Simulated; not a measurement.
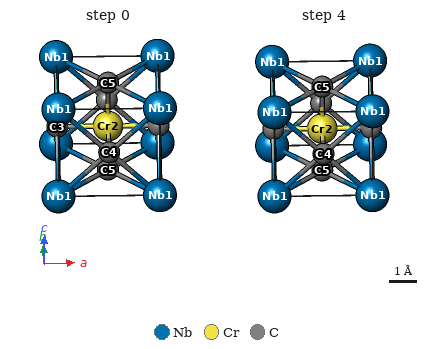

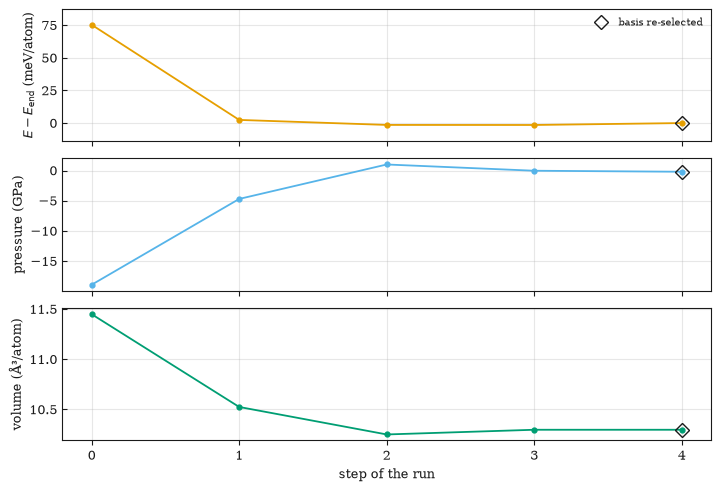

First and last geometry of a relaxation of a crystal of NbCrC₃ (a generated structure, set up in Pm-3m) (coarse preliminary run), with the history of the run. Style: ball-and-stick. Shown: the cell of the calculation, from a free direction.

These are results of an electronic-structure code, DFT PBE, scalar-relativistic, plane waves, PAW, not measurements.

Input file:
```yaml
crystal:
  lattice:
    - [3.85400379, 0.0, 0.0]
    - [0.0, 3.85400379, 0.0]
    - [0.0, 0.0, 3.85400379]
  atoms:
    - { symbol: Nb, position: [0.0, 0.0, 0.0] }
    - { symbol: Cr, position: [0.5, 0.5, 0.5], spin: 3.0 }
    - { symbol: C, position: [0.0, 0.5, 0.5] }
    - { symbol: C, position: [0.5, 0.0, 0.5] }
    - { symbol: C, position: [0.5, 0.5, 0.0] }
basis:
  ecutwfc: 420
kpoints:
  mp_grid: { grid: [4, 4, 4] }
hamiltonian:
  xc: pbe
scf:
  occupations: { method: gaussian, width: 0.1 }
  lower_state_search: "off"
output:
  forces: true
  stress: true
  eigenvalues: true
  populations: true
magnetization:
  spin_polarized: true
relax:
  adjacent_minimum: "off"
  f_tol: 0.04
  max_steps: 70
  cell: { stress_tol: 0.4 }
```

Run as
```bash
dft run input.yaml --threads 1 --pin off --max-ram 2560MiB --backend cpu --events-out ev --progress --plain --runs-dir out
```

**Read the history and describe the run.**

It converged. After 3 accepted moves (4 points after the start) the energy has fallen by 75.4 meV per atom. All forces vanish by symmetry, so only the cell relaxes. The pressure goes from −18.90 to −0.21 GPa. At 1 point the geometry stayed and the basis and grid were re-selected for the new cell (energy shift of 1.5 meV per atom at most each time). The atoms keep their places relative to the cell (all moves are under 0.005 Å). The drawn cell changes as follows: a = b = c 3.854 → 3.720 Å (−3.5 %); the volume changes by −10.1 %. Near-neighbour distances that change, for instance: Nb1–C3 2.725 → 2.631 Å, Cr2–C3 1.927 → 1.860 Å. The space group stays Pm-3m (No. 221). The program noted that the starting moments weren't kept.

Limits of the set-up: the k-point mesh may be coarse for a cell with partly filled bands.

Run time: the PBE cell relaxation behind this (5 atoms in its input) took 4.6 s (wall time) on one thread of AMD EPYC 9R45 (Zen 5), with a peak memory of 0.4 GiB. The host was shared, and the program was a development build.
